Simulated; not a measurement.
# YSb (model cell, started as CsCl type): following an unstable mode, part 2 of 3

Wanted: the energy along a soft mode of YSb (model cell, started as CsCl type) and the structure at the end.

DFT PBE, scalar-relativistic, plane waves, PAW.

So far, highest frequency on the path or at a solved wavevector (cm⁻¹): step 2 (the dispersion) 142. Also lowest frequency on the path (cm⁻¹): step 2 -80.1.

The structure was built from a prototype and need not be the compound's stable phase.

## (5) Energy along the mode, all amplitudes (two of the runs are shown above)

An imaginary frequency means negative curvature, so the energy should fall and then rise again as anharmonic terms take over.

Numbers from this step:

```
depth at the lowest point sampled  : 9.33 meV/atom
largest atomic shift at that point : 0.22 Å
```

Energy from the parent against largest atomic shift:

```csv
largest atomic shift (Å),energy from the parent (meV/atom)
0.000,0
0.040,-0.704
0.080,-2.56
0.140,-6.17
0.220,-9.33
0.320,-5.36
0.450,24.2
```

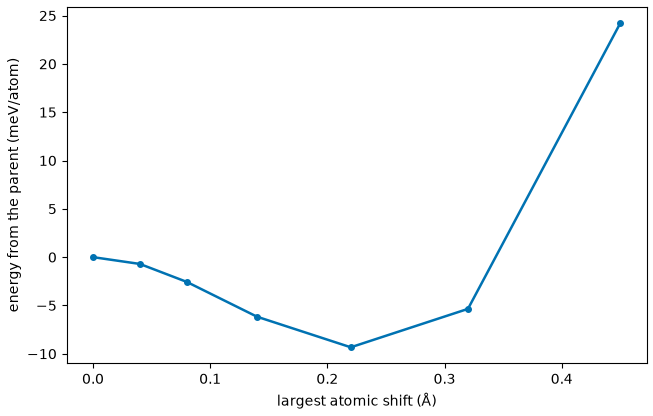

Energy from the parent against largest atomic shift.

Displacement at unit largest shift by atom:

| atom | x (Å) | y (Å) | z (Å) | size |
| --- | --- | --- | --- | --- |
| Y1 | 0.707 | 0.707 | 0.000 | 1.000 |
| Y2 | -0.707 | -0.707 | 0.000 | 1.000 |
| Sb3 | 0.000 | 0.000 | 0.000 | 0.000 |
| Sb4 | 0.000 | 0.000 | 0.000 | 0.000 |

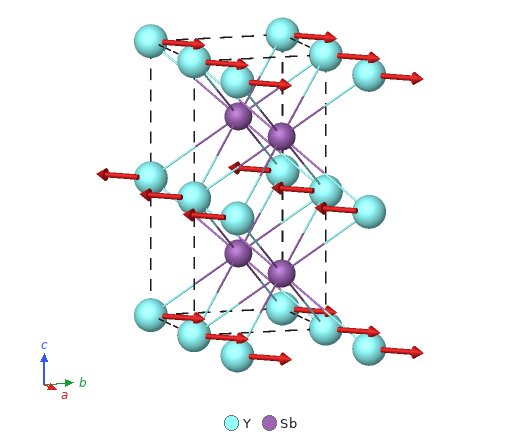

Displacement at unit largest shift as arrows, the longest 1.000 Å. 2×1×1 cells are drawn. Some periodic images of atoms are drawn too.

The lowest of the steps tried is at 0.22 Å, 9.33 meV/atom below the parent; the bottom of the well need not coincide with a step.

## (6) Relaxing from the distorted cell

Starting from the lowest point found, all atoms and the cell are let go, so that strain and other modes of the same symmetry can join in.

Contents of input.yaml:

```yaml
crystal:
  lattice:
    - [3.8018318259, 0.0, 0.0]
    - [0.0, 3.8018318259, 0.0]
    - [0.0, 0.0, 7.6036636518]
  atoms:
    - { symbol: "Y", position: [0.0409180361, 0.0409180361, 0.0] }
    - { symbol: "Y", position: [-0.0409180361, -0.0409180361, 0.5] }
    - { symbol: Sb, position: [0.5, 0.5, 0.25] }
    - { symbol: Sb, position: [0.5, 0.5, 0.75] }
kpoints:
  mp_grid: { grid: [12, 12, 6] }
hamiltonian:
  xc: pbe
scf:
  occupations: { method: methfessel_paxton, width: 0.2 }
output:
  forces: true
  stress: true
  eigenvalues: true
relax:
  adjacent_minimum: "off"
  f_tol: 0.002
  max_steps: 120
  cell: { stress_tol: 0.03 }
```

Started as:

```console
dft run input.yaml --threads 4 --pin off --max-ram 7168MiB --backend cpu --events-out ev --progress --plain --runs-dir out
```

Numbers of over 12 decimals in the logs are rounded to 6 here.

Log:

```text
[...]
Crystal: 4 atoms, lattice volume = 109.903 Å³
Basis set: ecut = 420 eV, 2153 PW (Γ), exchange–correlation on 54×54×108 points (8 copies of the dense FFT grid, shifted against one another)
Bands: 32, of which v1, the nominal top of the filled ones, is band 26 counted from 1 (25 counted from 0)
Symmetry: 8 space group operations
[...]
k-points: 172 of 864
[...]
SCF iter   1: F=—  HF=-20669.684107 eV  |F-HF|=—  |Δ(HF+E_count)|=         —  Δρ=4.28e-3  dr2=4.05e-2  ethr=1.77e-3  ⟨swp⟩=6.0  Hψ=23456  notcnv=0
[...]
SCF iter   6: F=-20669.676530 eV  HF=-20669.676530 eV  |F-HF|=1.57e-8  |Δ(HF+E_count)|=   5.74e-7  S|Δr|=    0.00e0  Δρ=7.29e-6  dr2=5.55e-8  ethr=1.92e-10  ⟨swp⟩=5.6  Hψ=27304  notcnv=0
SCF 1 converged in 6 iterations: F = -20669.676530 eV  dr2 = 5.55e-8
[...]
relax step   1: F+E_penalty+E_count = -20669.67652957 eV  Δ(F+E_penalty+E_count) = +0.000e0 eV  max|allowed force component| = 1.993e-2 eV/Å  Δτ_max = 0.0000 Å  P = +0.424 GPa  Ω = 109.903 Å³  (6 SCF iters, dr2 threshold 1.00e-7 eV, accepted)
Crystal: 4 atoms, lattice volume = 111.153 Å³
[...]
SCF iter   5: F=-20669.679058 eV  HF=-20669.679058 eV  |F-HF|=8.44e-10  |Δ(HF+E_count)|=   4.21e-8  S|Δr|=    0.00e0  Δρ=5.12e-6  dr2=3.08e-8  ethr=7.69e-10  ⟨swp⟩=6.9  Hψ=22577  notcnv=0
SCF 2 converged in 5 iterations: F = -20669.679058 eV  dr2 = 3.08e-8
[...]
relax step   2: F+E_penalty+E_count = -20669.67905809 eV  Δ(F+E_penalty+E_count) = -2.529e-3 eV  max|allowed force component| = 2.120e-2 eV/Å  Δτ_max = 0.0139 Å  P = -0.239 GPa  Ω = 111.153 Å³  energy of the carried Pulay correction = -1.513e-4 eV  (5 SCF iters, dr2 threshold 4.00e-7 eV, accepted)
Crystal: 4 atoms, lattice volume = 111.569 Å³
Basis set: ecut = 420 eV, 2185 PW (Γ), exchange–correlation on 54×54×108 points (8 copies of the dense FFT grid, shifted against one another)
[...]
SCF iter   4: F=-20669.682818 eV  HF=-20669.682818 eV  |F-HF|=2.19e-8  |Δ(HF+E_count)|=   9.70e-7  S|Δr|=    0.00e0  Δρ=1.85e-5  dr2=3.34e-7  ethr=7.69e-10  ⟨swp⟩=7.2  Hψ=25818  notcnv=0
SCF 3 converged in 4 iterations: F = -20669.682818 eV  dr2 = 3.34e-7
relax step   3: F+E_penalty+E_count = -20669.68281802 eV  Δ(F+E_penalty+E_count) = -3.760e-3 eV  max|allowed force component| = 9.705e-3 eV/Å  Δτ_max = 0.0190 Å  P = -0.400 GPa  Ω = 111.569 Å³  energy of the carried Pulay correction = -2.013e-4 eV  (4 SCF iters, dr2 threshold 4.00e-7 eV, accepted)
[... from here on, the SCF cycles and remarks between the steps are left out ...]
relax step   4: F+E_penalty+E_count = -20669.71490838 eV  Δ(F+E_penalty+E_count) = -3.209e-2 eV  max|allowed force component| = 1.631e-2 eV/Å  Δτ_max = 0.0079 Å  P = -0.761 GPa  Ω = 112.146 Å³  energy of the carried Pulay correction = -2.704e-4 eV  (5 SCF iters, dr2 threshold 4.00e-7 eV, accepted)
relax step   5: F+E_penalty+E_count = -20669.81241392 eV  Δ(F+E_penalty+E_count) = -9.751e-2 eV  max|allowed force component| = 1.636e-2 eV/Å  Δτ_max = 0.0052 Å  P = -0.165 GPa  Ω = 111.170 Å³  energy of the carried Pulay correction = -1.534e-4 eV  (6 SCF iters, dr2 threshold 4.00e-7 eV, accepted)
relax step   6: F+E_penalty+E_count = -20669.87385441 eV  Δ(F+E_penalty+E_count) = -6.144e-2 eV  max|allowed force component| = 1.310e-2 eV/Å  Δτ_max = 0.0732 Å  P = -1.119 GPa  Ω = 113.881 Å³  energy of the carried Pulay correction = -4.758e-4 eV  (6 SCF iters, dr2 threshold 4.00e-7 eV, accepted)
relax step   7: F+E_penalty+E_count = -20669.93194337 eV  Δ(F+E_penalty+E_count) = -5.809e-2 eV  max|allowed force component| = 2.075e-2 eV/Å  Δτ_max = 0.0089 Å  P = -0.351 GPa  Ω = 113.880 Å³  energy of the carried Pulay correction = -4.756e-4 eV  (6 SCF iters, dr2 threshold 4.00e-7 eV, accepted)
relax step   8: F+E_penalty+E_count = -20669.93342740 eV  Δ(F+E_penalty+E_count) = -1.484e-3 eV  max|allowed force component| = 1.464e-2 eV/Å  Δτ_max = 0.0081 Å  P = -0.199 GPa  Ω = 113.521 Å³  energy of the carried Pulay correction = -4.333e-4 eV  (4 SCF iters, dr2 threshold 4.00e-7 eV, accepted)
relax step   9: F+E_penalty+E_count = -20669.93474403 eV  Δ(F+E_penalty+E_count) = -1.317e-3 eV  max|allowed force component| = 5.477e-3 eV/Å  Δτ_max = 0.0263 Å  P = +0.044 GPa  Ω = 113.235 Å³  energy of the carried Pulay correction = -3.996e-4 eV  (5 SCF iters, dr2 threshold 1.77e-7 eV, accepted)
relax step  10: F+E_penalty+E_count = -20669.93974858 eV  Δ(F+E_penalty+E_count) = -5.005e-3 eV  max|allowed force component| = 6.950e-3 eV/Å  Δτ_max = 0.0687 Å  P = +0.518 GPa  Ω = 113.060 Å³  energy of the carried Pulay correction = -3.789e-4 eV  (6 SCF iters, dr2 threshold 2.00e-7 eV, accepted)
relax step  11: F+E_penalty+E_count = -20669.96440823 eV  Δ(F+E_penalty+E_count) = -2.466e-2 eV  max|allowed force component| = 2.248e-2 eV/Å  Δτ_max = 0.1286 Å  P = +1.191 GPa  Ω = 113.244 Å³  energy of the carried Pulay correction = -4.007e-4 eV  (6 SCF iters, dr2 threshold 4.00e-7 eV, accepted)
relax step  12: F+E_penalty+E_count = -20670.01198885 eV  Δ(F+E_penalty+E_count) = -4.758e-2 eV  max|allowed force component| = 1.442e-1 eV/Å  Δτ_max = 0.1616 Å  P = +2.092 GPa  Ω = 113.629 Å³  energy of the carried Pulay correction = -4.461e-4 eV  (7 SCF iters, dr2 threshold 4.00e-7 eV, accepted)
relax step  13: F+E_penalty+E_count = -20670.08849427 eV  Δ(F+E_penalty+E_count) = -7.651e-2 eV  max|allowed force component| = 3.891e-2 eV/Å  Δτ_max = 0.0122 Å  P = +0.390 GPa  Ω = 116.079 Å³  energy of the carried Pulay correction = -7.313e-4 eV  (6 SCF iters, dr2 threshold 4.00e-7 eV, accepted)
relax step  14: F+E_penalty+E_count = -20670.05353021 eV  Δ(F+E_penalty+E_count) = +3.496e-2 eV  max|allowed force component| = 2.631e-1 eV/Å  Δτ_max = 0.1426 Å  P = -0.359 GPa  Ω = 116.907 Å³  energy of the carried Pulay correction = -8.265e-4 eV  (6 SCF iters, dr2 threshold 4.00e-7 eV, rejected (line search))
relax step  15: F+E_penalty+E_count = -20670.10133402 eV  Δ(F+E_penalty+E_count) = -1.284e-2 eV  max|allowed force component| = 1.623e-2 eV/Å  Δτ_max = 0.0350 Å  P = +0.044 GPa  Ω = 116.473 Å³  energy of the carried Pulay correction = -7.767e-4 eV  (10 SCF iters, accepted)
relax step  16: F+E_penalty+E_count = -20670.10172809 eV  Δ(F+E_penalty+E_count) = -3.941e-4 eV  max|allowed force component| = 6.414e-4 eV/Å  Δτ_max = 0.0058 Å  P = -0.064 GPa  Ω = 116.659 Å³  energy of the carried Pulay correction = -7.980e-4 eV  (5 SCF iters, dr2 threshold 8.01e-8 eV, accepted)
relax step  17: F+E_penalty+E_count = -20670.10180045 eV  Δ(F+E_penalty+E_count) = -7.237e-5 eV  max|allowed force component| = 4.955e-4 eV/Å  Δτ_max = 0.0012 Å  P = +0.003 GPa  Ω = 116.520 Å³  energy of the carried Pulay correction = -7.821e-4 eV  (4 SCF iters, dr2 threshold 2.79e-8 eV, accepted)
relax step  18: F+E_penalty+E_count = -20670.22937216 eV  Δ(F+E_penalty+E_count) = -1.276e-1 eV  max|allowed force component| = 3.096e-4 eV/Å  Δτ_max = 0.0000 Å  P = +1.510 GPa  Ω = 116.520 Å³  stress off target by 4.12e0 GPa  SCF on the basis re-selected at this cell (its energy is not comparable with the rows above)  (8 SCF iters)
relax step  19: F+E_penalty+E_count = -20670.32443013 eV  Δ(F+E_penalty+E_count) = -9.506e-2 eV  max|allowed force component| = 3.505e-2 eV/Å  Δτ_max = 0.0647 Å  P = +0.955 GPa  Ω = 118.100 Å³  energy of the carried Pulay correction = -1.704e-4 eV  (6 SCF iters, dr2 threshold 4.00e-7 eV, accepted)
relax step  20: F+E_penalty+E_count = -20670.38302087 eV  Δ(F+E_penalty+E_count) = -5.859e-2 eV  max|allowed force component| = 2.560e-3 eV/Å  Δτ_max = 0.0284 Å  P = +0.128 GPa  Ω = 119.630 Å³  energy of the carried Pulay correction = -3.293e-4 eV  (6 SCF iters, dr2 threshold 4.00e-7 eV, accepted)
relax step  21: F+E_penalty+E_count = -20670.40794251 eV  Δ(F+E_penalty+E_count) = -2.492e-2 eV  max|allowed force component| = 7.197e-2 eV/Å  Δτ_max = 0.0360 Å  P = -0.171 GPa  Ω = 119.595 Å³  energy of the carried Pulay correction = -3.115e-4 eV  (6 SCF iters, dr2 threshold 4.00e-7 eV, accepted)
relax step  22: F+E_penalty+E_count = -20670.40792672 eV  Δ(F+E_penalty+E_count) = +1.579e-5 eV  max|allowed force component| = 9.594e-2 eV/Å  Δτ_max = 0.0367 Å  P = -0.307 GPa  Ω = 119.496 Å³  energy of the carried Pulay correction = -2.913e-4 eV  (6 SCF iters, dr2 threshold 4.00e-7 eV, rejected (line search))
relax step  23: F+E_penalty+E_count = -20670.41251009 eV  Δ(F+E_penalty+E_count) = -4.568e-3 eV  max|allowed force component| = 2.583e-3 eV/Å  Δτ_max = 0.0174 Å  P = -0.055 GPa  Ω = 119.190 Å³  energy of the carried Pulay correction = -2.638e-4 eV  (9 SCF iters, accepted)
relax step  24: F+E_penalty+E_count = -20670.41281123 eV  Δ(F+E_penalty+E_count) = -3.011e-4 eV  max|allowed force component| = 1.897e-3 eV/Å  Δτ_max = 0.0018 Å  P = -0.021 GPa  Ω = 119.038 Å³  energy of the carried Pulay correction = -2.454e-4 eV  (6 SCF iters, dr2 threshold 4.30e-8 eV, accepted)
relax step  25: F+E_penalty+E_count = -20670.41283547 eV  Δ(F+E_penalty+E_count) = -2.424e-5 eV  max|allowed force component| = 9.885e-4 eV/Å  Δτ_max = 0.0000 Å  P = +0.005 GPa  Ω = 118.973 Å³  energy of the carried Pulay correction = -2.381e-4 eV  (5 SCF iters, dr2 threshold 5.44e-9 eV, accepted)
relax step  26: F+E_penalty+E_count = -20670.41428227 eV  Δ(F+E_penalty+E_count) = -1.447e-3 eV  max|allowed force component| = 1.125e-3 eV/Å  Δτ_max = 0.0000 Å  P = +0.037 GPa  Ω = 118.973 Å³  stress off target by 1.03e-1 GPa  SCF on the basis re-selected at this cell (its energy is not comparable with the rows above)  (6 SCF iters)
relax step  27: F+E_penalty+E_count = -20670.41436438 eV  Δ(F+E_penalty+E_count) = -8.211e-5 eV  max|allowed force component| = 4.024e-5 eV/Å  Δτ_max = 0.0007 Å  P = +0.009 GPa  Ω = 118.987 Å³  energy of the carried Pulay correction = -9.547e-7 eV  (5 SCF iters, dr2 threshold 2.66e-8 eV, accepted)
[...]
SCF iter   5: F=-20670.414366 eV  HF=-20670.414366 eV  |F-HF|=3.64e-12  |Δ(HF+E_count)|=  6.55e-11  S|Δr|=    0.00e0  Δρ=3.62e-8  dr2=1.87e-12  ethr=1.00e-12  ⟨swp⟩=5.3  Hψ=24208  notcnv=0
SCF 28 converged in 5 iterations: F = -20670.414366 eV  dr2 = 1.87e-12
relax step  28: F+E_penalty+E_count = -20670.41436613 eV  Δ(F+E_penalty+E_count) = -1.751e-6 eV  max|allowed force component| = 3.614e-5 eV/Å  Δτ_max = 0.0000 Å  P = +0.009 GPa  Ω = 118.987 Å³  stress off target by 1.88e-2 GPa  SCF on the basis re-selected at this cell (its energy is not comparable with the rows above)  (5 SCF iters)
[...]
SCF converged after 5 iterations
[...]
Free energy (F): -20670.414366 eV
[...]
Internal energy: -20670.422521 eV  (E = F + TS)
E sigma→0 (E₀):  -20670.416405 eV
Entropy (-TS):   0.008155 eV (2.039 meV/atom)
Fermi energy:    10.581938 eV
[...]
--- Forces (eV/Å), atoms counted from 1 ---
  atom   1  Y      0.00003614     0.00003614     0.00000000
  atom   2  Y     -0.00003614    -0.00003614     0.00000000
  atom   3  Sb     0.00000000     0.00000000     0.00000000
  atom   4  Sb     0.00000000     0.00000000     0.00000000
  max |Σ_I F_I| component: 3.03e-28 eV/Å
--- Stress (GPa, compression-positive) ---
        0.012691       0.006108       0.000000
        0.006108       0.012691       0.000000
        0.000000       0.000000       0.002984
  P = ⅓ Tr σ = 0.0095 GPa (0.095 kbar)
--- Band table (eV; the first three rows and the last of 172) ---
  k-point 0: bands = [... 22 lower, 8.3480, 9.6656, 9.6675, 10.9745, 11.2452, 11.2471, 11.4564, 11.4566, ... 2 higher]
  k-point 1: bands = [... 22 lower, 8.3909, 9.4558, 9.4576, 10.4670, 11.5504, 11.5522, 11.5724, 11.5726, ... 2 higher]
  k-point 2: bands = [... 22 lower, 8.5242, 9.0824, 9.0841, 9.2233, 11.8945, 11.8947, 12.0254, 12.1274, ... 2 higher]
  k-point 171: bands = [... 22 lower, 8.2604, 8.2604, 8.5697, 8.5697, 11.0744, 11.0744, 12.7182, 12.7182, ... 2 higher]
--- Relaxed structure (25 steps of the walk, 23 accepted, 3 SCFs on fresh bases) ---
  F+E_penalty+E_count = -20670.41436613 eV   max|allowed force component| = 3.614e-5 eV/Å   (the final SCF, on the basis selected at the relaxed cell)
  cell:  # Å, volume = 118.9872 Å³
    - [4.286449, 1.148029, 0.0]
    - [1.148029, 4.286449, 0.0]
    - [0.0, 0.0, 6.976398]
  atoms:
    - { symbol: Y, position: [0.166638, 0.166638, 0] }
    - { symbol: Y, position: [-0.166638, -0.166638, 0.500000] }
    - { symbol: Sb, position: [0.500000, 0.500000, 0.250000] }
    - { symbol: Sb, position: [0.500000, 0.500000, 0.750000] }
```

Elapsed: 4.6 min, on 4 threads of Arm Neoverse V1, shared host; peak memory 0.8 GiB.

Relaxation path (22 of 28):

| step | energy less that of the first step (eV) | largest force component (eV/Å) | pressure (GPa) | volume (Å³) |
| --- | --- | --- | --- | --- |
| 1 | 0.0000 | 0.0199 | 0.42 | 109.90 |
| 2 | -0.0025 | 0.0212 | -0.24 | 111.15 |
| 4 | -0.0384 | 0.0163 | -0.76 | 112.15 |
| 5 | -0.1359 | 0.0164 | -0.17 | 111.17 |
| 6 | -0.1973 | 0.0131 | -1.12 | 113.88 |
| 7 | -0.2554 | 0.0208 | -0.35 | 113.88 |
| 9 | -0.2582 | 0.0055 | 0.04 | 113.23 |
| 10 | -0.2632 | 0.0069 | 0.52 | 113.06 |
| 11 | -0.2879 | 0.0225 | 1.19 | 113.24 |
| 13 | -0.4120 | 0.0389 | 0.39 | 116.08 |
| 14 | -0.3770 | 0.2631 | -0.36 | 116.91 |
| 15 | -0.4248 | 0.0162 | 0.04 | 116.47 |
| 16 | -0.4252 | 0.0006 | -0.06 | 116.66 |
| 18* | -0.5528 | 0.0003 | 1.51 | 116.52 |
| 19 | -0.6479 | 0.0350 | 0.96 | 118.10 |
| 20 | -0.7065 | 0.0026 | 0.13 | 119.63 |
| 22 | -0.7314 | 0.0959 | -0.31 | 119.50 |
| 23 | -0.7360 | 0.0026 | -0.06 | 119.19 |
| 24 | -0.7363 | 0.0019 | -0.02 | 119.04 |
| 25 | -0.7363 | 0.0010 | 0.01 | 118.97 |
| 27 | -0.7378 | 0.0000 | 0.01 | 118.99 |
| 28* | -0.7378 | 0.0000 | 0.01 | 118.99 |

Relaxation steps marked * repeat the geometry before them on a plane-wave basis chosen anew for their cell, so energy and pressure can jump there. Other such steps can lie between the rows shown. Relaxation steps 14, 22 were tried and not accepted.

Forces are held to the 8 operations that the run works with; a distortion that breaks them can't arise in this run.

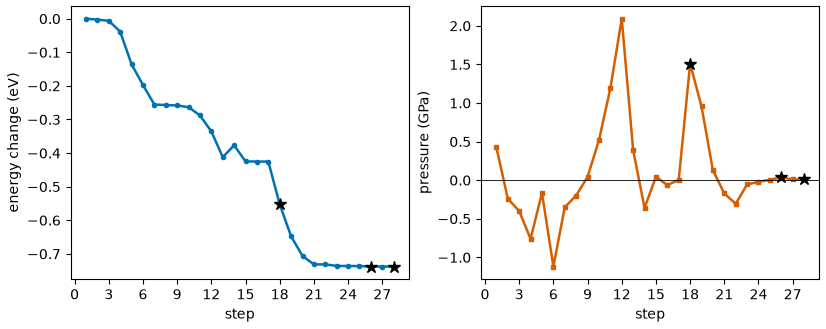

Energy and pressure along the relaxation. Stars mark steps on a basis chosen anew.

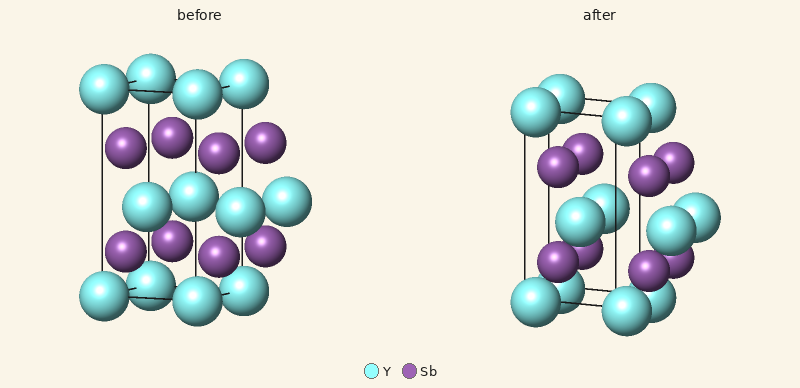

Before and after, at one scale.

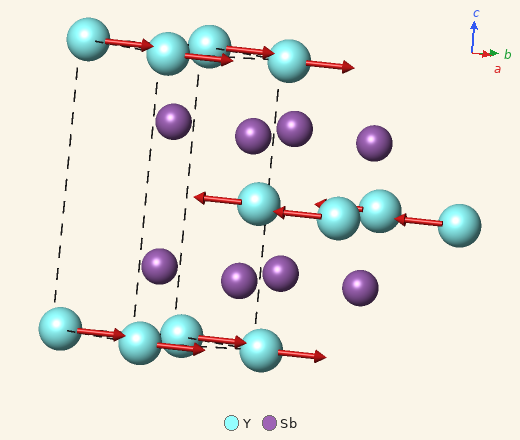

Displacements in the relaxation, exaggerated, measured against the changing cell; the longest in the cell stands for 0.97 Å. 2×2×1 cells are drawn. Some periodic images of atoms are drawn too.

| cell as run | before | after | change |
| --- | --- | --- | --- |
| a (Å) | 3.802 | 4.438 | +16.7 % |
| b (Å) | 3.802 | 4.438 | +16.7 % |
| c (Å) | 7.604 | 6.976 | -8.2 % |
| γ (°) | 90.00 | 60.01 | -33.3 % |
| volume (Å³/atom) | 27.48 | 29.75 | +8.3 % |

The atoms that moved most (Å, as changes of fractional coordinates times the final cell):

```csv
atom,dx,dy,dz,length
Y1,0.683,0.683,0.000,0.966
Y2,-0.683,-0.683,0.000,0.966
```

Final coordinates:

```cif
data_structure
_symmetry_space_group_name_H-M 'P 1'
_symmetry_Int_Tables_number 1
_cell_length_a 4.4375
_cell_length_b 4.4375
_cell_length_c 6.9764
_cell_angle_alpha 90.000
_cell_angle_beta 90.000
_cell_angle_gamma 60.013
_cell_volume 118.99
loop_
_atom_site_label
_atom_site_type_symbol
_atom_site_fract_x
_atom_site_fract_y
_atom_site_fract_z
_atom_site_occupancy
Y1 Y 0.16664 0.16664 0.00000 1
Y2 Y 0.83336 0.83336 0.50000 1
Sb3 Sb 0.50000 0.50000 0.25000 1
Sb4 Sb 0.50000 0.50000 0.75000 1
```

Numbers from this step:

| Item | Value |
| --- | --- |
| pressure | 0.009456 GPa |
| volume per atom | 29.75 Å³ |

The distorted start has space group Cmcm; the relaxation ends in P6_3/mmc.

## (7) The new phase in its own primitive cell

The relaxed structure is symmetrised, reduced to its primitive cell and relaxed tightly, as its phonons need.

input.yaml, the sections that differ from step 6:

```yaml
crystal:
  lattice:
    - [4.4379596854, 0.0, 0.0]
    - [-2.2189798427, 3.8433858285, 0.0]
    - [0.0, 0.0, 6.9763977165]
  atoms:
    - { symbol: "Y", position: [0.3333333333, 0.6666666667, 0.75] }
    - { symbol: "Y", position: [0.6666666667, 0.3333333333, 0.25] }
    - { symbol: Sb, position: [0.0, 0.0, 0.0] }
    - { symbol: Sb, position: [0.0, 0.0, 0.5] }
relax:
  adjacent_minimum: "off"
  f_tol: 0.001
  max_steps: 60
  cell: { stress_tol: 0.01 }
# kpoints, hamiltonian, scf, output: as in step 6
```

Log:

```text
[...]
Crystal: 4 atoms, lattice volume = 118.995 Å³
Basis set: ecut = 420 eV, 2333 PW (Γ), exchange–correlation on 60×60×96 points (8 copies of the dense FFT grid, shifted against one another)
Bands: 32, of which v1, the nominal top of the filled ones, is band 26 counted from 1 (25 counted from 0)
Symmetry: 24 space group operations
[...]
k-points: 76 of 864
[...]
--- Relaxed structure (1 steps of the walk, 1 accepted, 1 SCFs on fresh bases) ---
[...]
cell:  # Å, volume = 118.9950 Å³
    - [4.437960, 0.0, 0.0]
    - [-2.218980, 3.843386, 0.0]
    - [0.0, 0.0, 6.9763977165]
  atoms:
    - { symbol: Y, position: [0.333333, 0.666667, 0.75] }
    - { symbol: Y, position: [0.666667, 0.333333, 0.250000] }
    - { symbol: Sb, position: [0.0, 0.0, 0.0] }
    - { symbol: Sb, position: [0.0, 0.0, 0.500000] }
[key lines of the parts left out:]
SCF converged after 6 iterations
Free energy (F): -20670.414367 eV
Fermi energy:    10.581192 eV
P = ⅓ Tr σ = 0.0054 GPa (0.054 kbar)
```

Wall time 9.6 s (4 threads); peak memory 0.58 GiB; 37 s of CPU time.

Little changed from the start: no atom moved by 0.005 Å and no cell edge by 0.1 %.

This step gave:

- pressure: 0.005365 GPa

The forces vanish by symmetry and the pressure is 0.005 GPa, within the tolerances set. The cell now holds 29.75 Å³/atom.

[end of part 2 of 3]

[Logs are printed without paths, hosts, clocks, repeated set-up lines and the standing remarks that a program may print on its own settings, such as how far it seeks lower states.]

[Hosts, paths, dates, database ids (printed as entryN), source tags and the programs' standing remarks are cut or masked in the printed files.]
